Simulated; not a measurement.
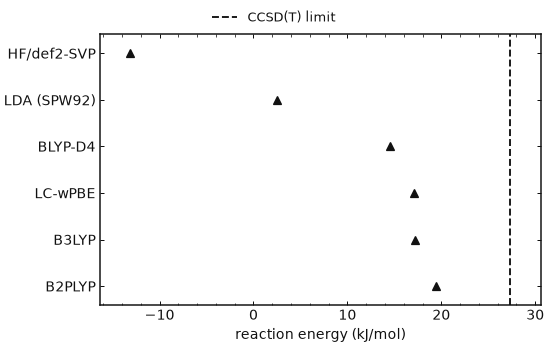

Electronic reaction energy of CH₈N₂Sn (N[CH2][SnH2][NH2]) + SbH₃O ([OH][SbH2]) → CH₆NOSb (NC[O][SbH2]) + SnNH₅ ([NH2][SnH3]) (SMILES in brackets) at several levels (functionals in def2-TZVPP unless a basis is named), isolated molecules at PBE0-D4 triple-zeta geometries, minima by their frequencies, no zero-point or thermal terms. The line is frozen-core CCSD(T) at the basis limit (MP2 extrapolated from triple and quadruple zeta, plus CCSD(T) less MP2 in a smaller set). B2PLYP holds a correlation term that converges slowly with the basis, so part of the distance to the limit is basis error. No dispersion term is added to LC-wPBE, B3LYP and B2PLYP. The distance of HF/def2-SVP to the limit includes basis error. Core potentials past Kr. The limit lies 6.9 kJ/mol from CCSD(T)/def2-TZVPP, so the line itself is uncertain by a part of that.

> What do zero-point energy and temperature add?

Zero-point change −2.4 kJ/mol; at 298.15 K and 1 bar the CCSD(T) limit plus thermal terms gives an enthalpy of reaction of 22.5 and a free energy of 28.7 kJ/mol (harmonic PBE0-D4 modes, ideal gas).

> What range do the values span, the line included?

From −13.1 kJ/mol (HF/def2-SVP) to 27.4 kJ/mol (CCSD(T) limit).

Note: outer-core shells are correlated without core-valence functions, which makes the correlated values less sure; spin-orbit coupling is left out, and with Sn and Sb it can shift these values; one conformer of each flexible molecule.
